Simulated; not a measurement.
Run report: Si16B, molecular dynamics (part 1 of 5)

The run: molecular dynamics of Si16B (defect cell, 17 atoms in the cell). Method and program: DFT PBE, scalar-relativistic, plane waves, PAW, PAW set soft_1, spin-polarised.

It belongs to a series of runs on one base structure; here: dynamics from the start. Figures and captions count atoms from 1; the log counts them from 0 in places.

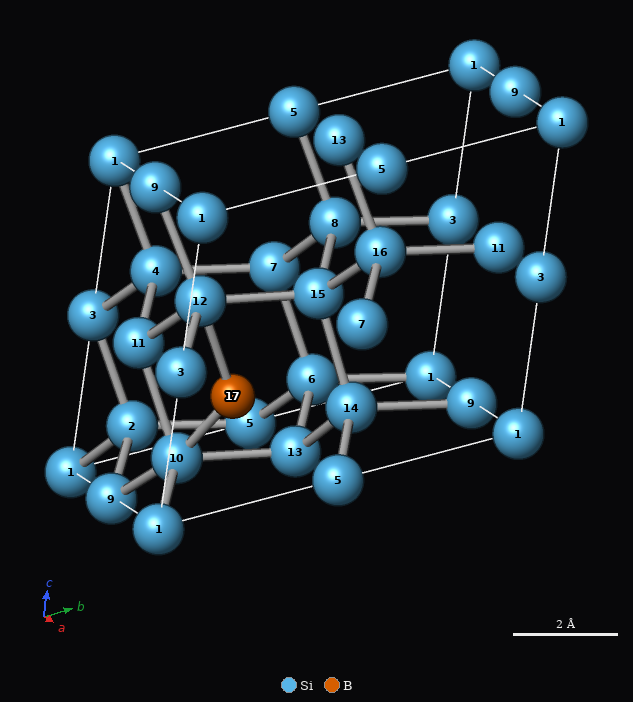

*The starting structure (ball-and-stick view of the cell of the calculation, seen slightly off an axis; atoms are numbered from 1 in the order of the input). An atom can appear more than once, as a periodic image.*

## Input file
```yaml
accuracy: low
crystal:
  lattice:
    - [0.0, 5.43, 5.43]
    - [5.43, 0.0, 5.43]
    - [5.43, 5.43, 0.0]
  atoms:
    - { symbol: Si, position: [0.00859174, -0.00220711, -0.00515636] }
    - { symbol: Si, position: [0.12383316, 0.12428958, 0.12547985] }
    - { symbol: Si, position: [0.00795012, -0.00087215, 0.49789938] }
    - { symbol: Si, position: [0.12733756, 0.12912956, 0.62163822] }
    - { symbol: Si, position: [0.0068085, 0.49684061, -0.00128114] }
    - { symbol: Si, position: [0.12812333, 0.62455563, 0.12268992] }
    - { symbol: Si, position: [0.00399618, 0.50343407, 0.49715474] }
    - { symbol: Si, position: [0.12739, 0.62602505, 0.62574369] }
    - { symbol: Si, position: [0.49996784, -0.00965889, 0.00202991] }
    - { symbol: Si, position: [0.63479201, 0.12511788, 0.11590546] }
    - { symbol: Si, position: [0.49940073, 0.00564452, 0.49721789] }
    - { symbol: Si, position: [0.63454878, 0.12928815, 0.61873373] }
    - { symbol: Si, position: [0.50033121, 0.5014672, -0.00287587] }
    - { symbol: Si, position: [0.63428113, 0.60826377, 0.13018368] }
    - { symbol: Si, position: [0.49942657, 0.50425147, 0.50336262] }
    - { symbol: Si, position: [0.62924159, 0.63002628, 0.62211535] }
    - { symbol: B, position: [0.67320166, 0.25067839, 0.28318341] }
magnetization:
  spin_polarized: true
basis:
  ecutwfc: 420.0
kpoints:
  mp_grid: { grid: [2, 2, 2] }
hamiltonian:
  xc: pbe
  pseudopotentials: { kind: paw, paw: { folder: soft_1 } }
scf:
  occupations: { method: fermi_dirac, width: 0.05 }
  lower_state_search: "off"
md:
  timestep: 1
  n_steps: 90
  ensemble: nvt_nose_hoover
  temperature: 1200.0
  initial_velocities: maxwell_boltzmann
  seed: 970853
  nose_hoover: { tau: 100.0, chain_length: 5 }
```

Launch command:
```bash
dft run input.yaml --threads 1 --pin off --max-ram 3072MiB --backend cpu --events-out ev --progress --plain --runs-dir out
```

## Log
```
Warning: md: disabling space-group detection — thermal motion breaks the input geometry's symmetry, so no spatial operation reduces the k-mesh or symmetrises the density; time reversal is kept, so that k and −k are solved as one point where they differ and the mesh holds both, and exact exchange and, on two spinor components, a DFT+U term hold to it where the run has them: on two components no moment then forms, and a state that bears one, which a typed moment (crystal.atoms[].spin; refused beside efield: under a hybrid functional) reaches, can lie lower, under hf by electronvolts; crystal.symmetry.detect: false (a key that needs symmetry detection or time reversal refuses this as the deck is read) with time_reversal: false beside it drops time reversal too
Engine: dft, x86_64-unknown-linux-gnu
Pseudopotentials: kind: paw
Pseudopotential: Si, paw, valence charge 4, recommended cutoff 420 eV (normal), [file]
Pseudopotential: B, paw, valence charge 3, recommended cutoff 420 eV (normal), [file]
Functional definition: PBE
  parameter kappa = 0.804
  parameter beta = 0.06672455060314922
  exchange = pbe_x(kappa = kappa, mu = beta*pi^2/3)
  correlation = pbe_c(beta = beta)
Crystal: 17 atoms, lattice volume = 320.206 Å³
Basis set: ecut = 420 eV, 6231 PW (Γ), exchange–correlation on 108×108×108 points (8 copies of the dense FFT grid, shifted against one another)
Bands: 51, of which v1, the nominal top of the filled ones, is band 34 counted from 1 (33 counted from 0)
Symmetry: 1 space group operations
k-points: 8
Non-local potential: Si, projectors of the file, l = 0: 2, l = 1: 2, l = 2: 1
Non-local potential: B, projectors of the file, l = 0: 2, l = 1: 2, l = 2: 1
PAW form: soft (Blöchl's): semilocal exchange-correlation on the pseudo side does not see the compensation charge
PAW one-centre angular grid: Si, 110 points (default); XC on 64 Gauss nodes
PAW one-centre angular grid: B, 110 points (default); XC on 64 Gauss nodes
Initial density: superposition of atomic densities (chi_scale 0.1, normalization cell, long waves kept (reshape's long-wave potential 0.02 eV rms))
Initial wavefunctions: pseudopotential atomic-orbital guess
Functional: x = pbe(κ = 0.804, μ = 0.2195149727645171), c = pbe(β = 0.06672455060314922)
SCF iter   1: F=—  HF=-10325.784539 eV  |F-HF|=—  |Δ(HF+E_count)|=         —  Δρ=2.33e-2 (↑2.33e-2 ↓2.33e-2)  dr2=7.33e0  dr2_m=0.00e0  M=0.000 μB ∫|m|=0.000 μB  β_m=0.30  ethr=3.10e-3  ⟨swp⟩=11.4  Hψ=2634  notcnv=0  defer=15
preconditioner: auto → Resta (q_TF=auto, 2.102 Å⁻¹)  ε∞=5.4  [insulator: Δε(μ)=0.243 eV  Ē_g=8.098 eV  σ=0.050 eV  W_gap=0.83  n_scr=58 (ndim 8)  ℏωp=17.0 eV  f_vac=0.000  D(μ)=1.25/eV (n_scr^D=0)  ε∞_Penn≈5.4]
spin=Collinear: Resta preconditioning applied to the charge; magnetization (m = ρ↑ − ρ↓) channel mixes plain (no charge-response kernel on spin).
SCF iter   2: F=—  HF=-10324.950506 eV  |F-HF|=—  |Δ(HF+E_count)|=   8.34e-1  Δρ=1.73e-2 (↑1.73e-2 ↓1.73e-2)  dr2=3.82e0  dr2_m=0.00e0  M=0.000 μB ∫|m|=0.000 μB  β_m=0.65  ethr=3.10e-3  ⟨swp⟩=2.1  Hψ=489  notcnv=0  defer=29
SCF iter   3: F=—  HF=-10315.554773 eV  |F-HF|=—  |Δ(HF+E_count)|=    9.40e0  Δρ=1.74e-2 (↑1.66e-2 ↓1.74e-2)  dr2=4.65e-1  dr2_m=7.92e-1  M=8.978 μB ∫|m|=8.978 μB  ethr=3.10e-3  ⟨swp⟩=3.2  Hψ=664  notcnv=0  defer=29
Mixer restart at iter 3: flushing history
SCF iter   4: F=—  HF=-10322.892817 eV  |F-HF|=—  |Δ(HF+E_count)|=         —  Δρ=1.49e-2 (↑1.35e-2 ↓1.49e-2)  dr2=1.36e-1  dr2_m=5.78e-1  M=1.091 μB ∫|m|=1.143 μB  β_m=0.65  ethr=6.94e-4  ⟨swp⟩=4.8  Hψ=1942  notcnv=0  defer=142
SCF iter   5: F=—  HF=-10323.827087 eV  |F-HF|=—  |Δ(HF+E_count)|=   9.34e-1  Δρ=6.34e-3 (↑5.96e-3 ↓6.34e-3)  dr2=2.90e-2  dr2_m=1.07e-1  M=0.548 μB ∫|m|=0.647 μB  β_m=0.82  ethr=2.02e-4  ⟨swp⟩=3.3  Hψ=1548  notcnv=0  defer=121
SCF iter   6: F=—  HF=-10324.074154 eV  |F-HF|=—  |Δ(HF+E_count)|=   2.47e-1  Δρ=1.98e-3 (↑8.49e-4 ↓1.98e-3)  dr2=4.30e-2  dr2_m=3.96e-3  M=0.107 μB ∫|m|=0.212 μB  β_m=0.75  ethr=4.34e-5  ⟨swp⟩=2.8  Hψ=1450  notcnv=0  defer=121
SCF iter   7: F=—  HF=-10324.075445 eV  |F-HF|=—  |Δ(HF+E_count)|=   1.29e-3  Δρ=7.33e-4 (↑7.31e-4 ↓7.33e-4)  dr2=1.19e-3  dr2_m=1.39e-3  M=0.058 μB ∫|m|=0.132 μB  β_m=0.88  ethr=4.34e-5  ⟨swp⟩=2.5  Hψ=1216  notcnv=0  defer=121
Mixer restart at iter 7: flushing history
SCF iter   8: F=—  HF=-10324.080380 eV  |F-HF|=—  |Δ(HF+E_count)|=         —  Δρ=7.31e-5 (↑7.31e-5 ↓7.31e-5)  dr2=1.39e-4  dr2_m=0.00e0  M=0.000 μB ∫|m|=0.000 μB  β_m=0.88  ethr=1.78e-6  ⟨swp⟩=6.9  Hψ=1329  notcnv=0  defer=46
SCF iter   9: F=—  HF=-10324.080374 eV  |F-HF|=—  |Δ(HF+E_count)|=   5.37e-6  Δρ=2.49e-5 (↑2.49e-5 ↓2.49e-5)  dr2=2.17e-5  dr2_m=0.00e0  M=0.000 μB ∫|m|=0.000 μB  β_m=0.83  ethr=2.07e-7  ⟨swp⟩=2.0  Hψ=639  notcnv=0  defer=47
SCF iter  10: F=—  HF=-10324.080332 eV  |F-HF|=—  |Δ(HF+E_count)|=   4.23e-5  Δρ=1.08e-5 (↑1.08e-5 ↓1.08e-5)  dr2=3.74e-6  dr2_m=0.00e0  M=0.000 μB ∫|m|=0.000 μB  β_m=0.82  ethr=3.24e-8  ⟨swp⟩=2.0  Hψ=556  notcnv=0  defer=47
SCF iter  11: F=—  HF=-10324.080333 eV  |F-HF|=—  |Δ(HF+E_count)|=   1.03e-6  Δρ=4.14e-6 (↑4.14e-6 ↓4.14e-6)  dr2=4.19e-7  dr2_m=0.00e0  M=0.000 μB ∫|m|=0.000 μB  β_m=0.90  ethr=5.58e-9  ⟨swp⟩=2.0  Hψ=505  notcnv=0  defer=47
SCF iter  12: F=-10324.080333 eV  HF=-10324.080333 eV  |F-HF|=3.55e-8  |Δ(HF+E_count)|=   3.99e-7  Δρ=1.40e-6 (↑1.40e-6 ↓1.40e-6)  dr2=4.19e-8  dr2_m=0.00e0  M=0.000 μB ∫|m|=0.000 μB  ethr=1.49e-10  ⟨swp⟩=4.1  Hψ=1240  notcnv=0
SCF 1 converged in 12 iterations: F = -10324.080333 eV  dr2 = 4.19e-8
  greatest PAW one-centre occupation: 0.643 electrons in one spin orbital (limit 2), on the Si atom at site 8 (counted from 0), in its partial waves of l = 0
md step     0: t =     0.00 fs  T =  1200.0 K  F+E_penalty+E_count = -10324.08033344 eV  E_kin = 2.481792 eV  conserved = -10321.59854146 eV  (12 SCF iters)
Initial density: handed on by an earlier stage of this run
Initial wavefunctions: those handed on with the density
iter 1 solved again at ethr=4.63e-6 eV; its pass at ethr=3.10e-3 eV (dr2=3.10e-3 eV) is discarded
SCF iter   1: F=—  HF=-10324.072347 eV  |F-HF|=—  |Δ(HF+E_count)|=         —  Δρ=4.91e-4 (↑4.91e-4 ↓4.91e-4)  dr2=3.96e-3  dr2_m=0.00e0  M=0.000 μB ∫|m|=0.000 μB  β_m=0.30  ethr=4.63e-6  ⟨swp⟩=4.2  Hψ=2041  notcnv=0
preconditioner: auto → Resta (q_TF=auto, 2.102 Å⁻¹)  ε∞=5.5  [insulator: Δε(μ)=0.153 eV  Ē_g=7.967 eV  σ=0.050 eV  W_gap=0.63  n_scr=58 (ndim 8)  ℏωp=17.0 eV  f_vac=0.000  D(μ)=2.38/eV (n_scr^D=14)  ε∞_Penn≈5.5]
spin=Collinear: Resta preconditioning applied to the charge; magnetization (m = ρ↑ − ρ↓) channel mixes plain (no charge-response kernel on spin).
SCF iter   2: F=—  HF=-10324.071809 eV  |F-HF|=—  |Δ(HF+E_count)|=   5.38e-4  Δρ=3.48e-4 (↑3.48e-4 ↓3.48e-4)  dr2=1.72e-3  dr2_m=0.00e0  M=0.000 μB ∫|m|=0.000 μB  β_m=0.61  ethr=4.63e-6  ⟨swp⟩=1.0  Hψ=408  notcnv=0
SCF iter   3: F=—  HF=-10324.071465 eV  |F-HF|=—  |Δ(HF+E_count)|=   3.44e-4  Δρ=4.99e-5 (↑4.99e-5 ↓4.99e-5)  dr2=2.95e-5  dr2_m=0.00e0  M=0.000 μB ∫|m|=0.000 μB  β_m=0.75  ethr=2.57e-6  ⟨swp⟩=3.0  Hψ=653  notcnv=0
SCF iter   4: F=—  HF=-10324.071426 eV  |F-HF|=—  |Δ(HF+E_count)|=   3.87e-5  Δρ=1.09e-5 (↑1.09e-5 ↓1.09e-5)  dr2=1.82e-6  dr2_m=0.00e0  M=0.000 μB ∫|m|=0.000 μB  β_m=0.80  ethr=4.40e-8  ⟨swp⟩=2.2  Hψ=649  notcnv=0
SCF iter   5: F=—  HF=-10324.071426 eV  |F-HF|=—  |Δ(HF+E_count)|=   3.00e-7  Δρ=3.04e-6 (↑3.04e-6 ↓3.04e-6)  dr2=2.65e-7  dr2_m=0.00e0  M=0.000 μB ∫|m|=0.000 μB  β_m=0.81  ethr=2.71e-9  ⟨swp⟩=2.6  Hψ=664  notcnv=0
SCF iter   6: F=-10324.071426 eV  HF=-10324.071426 eV  |F-HF|=1.20e-9  |Δ(HF+E_count)|=   3.34e-8  Δρ=1.30e-6 (↑1.30e-6 ↓1.30e-6)  dr2=4.32e-8  dr2_m=0.00e0  M=0.000 μB ∫|m|=0.000 μB  ethr=1.49e-10  ⟨swp⟩=4.2  Hψ=1148  notcnv=0
SCF 2 converged in 6 iterations: F = -10324.071426 eV  dr2 = 4.32e-8
md step     1: t =     1.00 fs  T =  1195.7 K  F+E_penalty+E_count = -10324.07142615 eV  E_kin = 2.472902 eV  conserved = -10321.59852481 eV  (6 SCF iters)
[... from here on the SCF iterations and repeated set-up lines of each step are left out, up to the last step ...]
md step     2: t =     2.00 fs  T =  1181.7 K  F+E_penalty+E_count = -10324.04243806 eV  E_kin = 2.443966 eV  conserved = -10321.59847472 eV  (6 SCF iters)
md step     3: t =     3.00 fs  T =  1158.4 K  F+E_penalty+E_count = -10323.99419061 eV  E_kin = 2.395812 eV  conserved = -10321.59839168 eV  (6 SCF iters)
md step     4: t =     4.00 fs  T =  1126.5 K  F+E_penalty+E_count = -10323.92803378 eV  E_kin = 2.329797 eV  conserved = -10321.59827696 eV  (6 SCF iters)
md step     5: t =     5.00 fs  T =  1086.8 K  F+E_penalty+E_count = -10323.84581854 eV  E_kin = 2.247780 eV  conserved = -10321.59813298 eV  (6 SCF iters)
md step     6: t =     6.00 fs  T =  1040.6 K  F+E_penalty+E_count = -10323.74985792 eV  E_kin = 2.152083 eV  conserved = -10321.59796288 eV  (6 SCF iters)
md step     7: t =     7.00 fs  T =   989.0 K  F+E_penalty+E_count = -10323.64287472 eV  E_kin = 2.045438 eV  conserved = -10321.59777052 eV  (6 SCF iters)
md step     8: t =     8.00 fs  T =   933.6 K  F+E_penalty+E_count = -10323.52793400 eV  E_kin = 1.930914 eV  conserved = -10321.59756110 eV  (6 SCF iters)
md step     9: t =     9.00 fs  T =   876.1 K  F+E_penalty+E_count = -10323.40835807 eV  E_kin = 1.811838 eV  conserved = -10321.59734000 eV  (6 SCF iters)
md step    10: t =    10.00 fs  T =   818.0 K  F+E_penalty+E_count = -10323.28762244 eV  E_kin = 1.691683 eV  conserved = -10321.59711518 eV  (6 SCF iters)
md step    11: t =    11.00 fs  T =   761.0 K  F+E_penalty+E_count = -10323.16923401 eV  E_kin = 1.573948 eV  conserved = -10321.59689670 eV  (6 SCF iters)
md step    12: t =    12.00 fs  T =   706.9 K  F+E_penalty+E_count = -10323.05659612 eV  E_kin = 1.462030 eV  conserved = -10321.59669351 eV  (6 SCF iters)
md step    13: t =    13.00 fs  T =   657.1 K  F+E_penalty+E_count = -10322.95287093 eV  E_kin = 1.359080 eV  conserved = -10321.59651392 eV  (6 SCF iters)
md step    14: t =    14.00 fs  T =   613.0 K  F+E_penalty+E_count = -10322.86085188 eV  E_kin = 1.267885 eV  conserved = -10321.59636509 eV  (6 SCF iters)
md step    15: t =    15.00 fs  T =   575.8 K  F+E_penalty+E_count = -10322.78285674 eV  E_kin = 1.190755 eV  conserved = -10321.59625215 eV  (6 SCF iters)
md step    16: t =    16.00 fs  T =   546.1 K  F+E_penalty+E_count = -10322.72064716 eV  E_kin = 1.129451 eV  conserved = -10321.59617833 eV  (6 SCF iters)
md step    17: t =    17.00 fs  T =   524.7 K  F+E_penalty+E_count = -10322.67537704 eV  E_kin = 1.085130 eV  conserved = -10321.59614503 eV  (6 SCF iters)
md step    18: t =    18.00 fs  T =   511.7 K  F+E_penalty+E_count = -10322.64757016 eV  E_kin = 1.058325 eV  conserved = -10321.59615169 eV  (6 SCF iters)
md step    19: t =    19.00 fs  T =   507.2 K  F+E_penalty+E_count = -10322.63712733 eV  E_kin = 1.048953 eV  conserved = -10321.59619582 eV  (6 SCF iters)
md step    20: t =    20.00 fs  T =   510.8 K  F+E_penalty+E_count = -10322.64336210 eV  E_kin = 1.056347 eV  conserved = -10321.59627325 eV  (6 SCF iters)
md step    21: t =    21.00 fs  T =   521.9 K  F+E_penalty+E_count = -10322.66506270 eV  E_kin = 1.079323 eV  conserved = -10321.59637849 eV  (6 SCF iters)
md step    22: t =    22.00 fs  T =   539.7 K  F+E_penalty+E_count = -10322.70057516 eV  E_kin = 1.116255 eV  conserved = -10321.59650518 eV  (6 SCF iters)
md step    23: t =    23.00 fs  T =   563.4 K  F+E_penalty+E_count = -10322.74790077 eV  E_kin = 1.165175 eV  conserved = -10321.59664654 eV  (6 SCF iters)
md step    24: t =    24.00 fs  T =   591.8 K  F+E_penalty+E_count = -10322.80479981 eV  E_kin = 1.223874 eV  conserved = -10321.59679599 eV  (6 SCF iters)
md step    25: t =    25.00 fs  T =   623.7 K  F+E_penalty+E_count = -10322.86889375 eV  E_kin = 1.289999 eV  conserved = -10321.59694750 eV  (6 SCF iters)
md step    26: t =    26.00 fs  T =   658.1 K  F+E_penalty+E_count = -10322.93775948 eV  E_kin = 1.361150 eV  conserved = -10321.59709596 eV  (6 SCF iters)
md step    27: t =    27.00 fs  T =   693.8 K  F+E_penalty+E_count = -10323.00901142 eV  E_kin = 1.434961 eV  conserved = -10321.59723708 eV  (6 SCF iters)
md step    28: t =    28.00 fs  T =   729.7 K  F+E_penalty+E_count = -10323.08036972 eV  E_kin = 1.509163 eV  conserved = -10321.59736733 eV  (6 SCF iters)
md step    29: t =    29.00 fs  T =   764.8 K  F+E_penalty+E_count = -10323.14971458 eV  E_kin = 1.581643 eV  conserved = -10321.59748467 eV  (6 SCF iters)
md step    30: t =    30.00 fs  T =   798.0 K  F+E_penalty+E_count = -10323.21512786 eV  E_kin = 1.650479 eV  conserved = -10321.59758749 eV  (6 SCF iters)
md step    31: t =    31.00 fs  T =   828.7 K  F+E_penalty+E_count = -10323.27492295 eV  E_kin = 1.713981 eV  conserved = -10321.59767430 eV  (6 SCF iters)
md step    32: t =    32.00 fs  T =   856.2 K  F+E_penalty+E_count = -10323.32766275 eV  E_kin = 1.770698 eV  conserved = -10321.59774471 eV  (6 SCF iters)
md step    33: t =    33.00 fs  T =   879.7 K  F+E_penalty+E_count = -10323.37216596 eV  E_kin = 1.819430 eV  conserved = -10321.59779919 eV  (6 SCF iters)
md step    34: t =    34.00 fs  T =   899.0 K  F+E_penalty+E_count = -10323.40750339 eV  E_kin = 1.859229 eV  conserved = -10321.59783876 eV  (6 SCF iters)
md step    35: t =    35.00 fs  T =   913.6 K  F+E_penalty+E_count = -10323.43298988 eV  E_kin = 1.889383 eV  conserved = -10321.59786396 eV  (6 SCF iters)
md step    36: t =    36.00 fs  T =   923.2 K  F+E_penalty+E_count = -10323.44817759 eV  E_kin = 1.909421 eV  conserved = -10321.59787397 eV  (6 SCF iters)
md step    37: t =    37.00 fs  T =   927.9 K  F+E_penalty+E_count = -10323.45285255 eV  E_kin = 1.919102 eV  conserved = -10321.59786904 eV  (6 SCF iters)
md step    38: t =    38.00 fs  T =   927.6 K  F+E_penalty+E_count = -10323.44703223 eV  E_kin = 1.918415 eV  conserved = -10321.59785057 eV  (6 SCF iters)
md step    39: t =    39.00 fs  T =   922.4 K  F+E_penalty+E_count = -10323.43096283 eV  E_kin = 1.907577 eV  conserved = -10321.59781981 eV  (6 SCF iters)
md step    40: t =    40.00 fs  T =   912.4 K  F+E_penalty+E_count = -10323.40511720 eV  E_kin = 1.887037 eV  conserved = -10321.59777664 eV  (6 SCF iters)
md step    41: t =    41.00 fs  T =   898.1 K  F+E_penalty+E_count = -10323.37019466 eV  E_kin = 1.857469 eV  conserved = -10321.59771986 eV  (6 SCF iters)
md step    42: t =    42.00 fs  T =   879.9 K  F+E_penalty+E_count = -10323.32712201 eV  E_kin = 1.819779 eV  conserved = -10321.59764847 eV  (6 SCF iters)
md step    43: t =    43.00 fs  T =   858.3 K  F+E_penalty+E_count = -10323.27705237 eV  E_kin = 1.775098 eV  conserved = -10321.59756269 eV  (6 SCF iters)
md step    44: t =    44.00 fs  T =   834.0 K  F+E_penalty+E_count = -10323.22135739 eV  E_kin = 1.724781 eV  conserved = -10321.59746419 eV  (6 SCF iters)
```

The PBE dynamics run behind this (17 atoms in its input) took 12 min (wall time) on one thread of Intel Xeon Platinum 8259CL (Skylake/Cascade Lake), with a peak memory of 0.68 GiB. The host was shared, so the time is rough. The program was a development build.
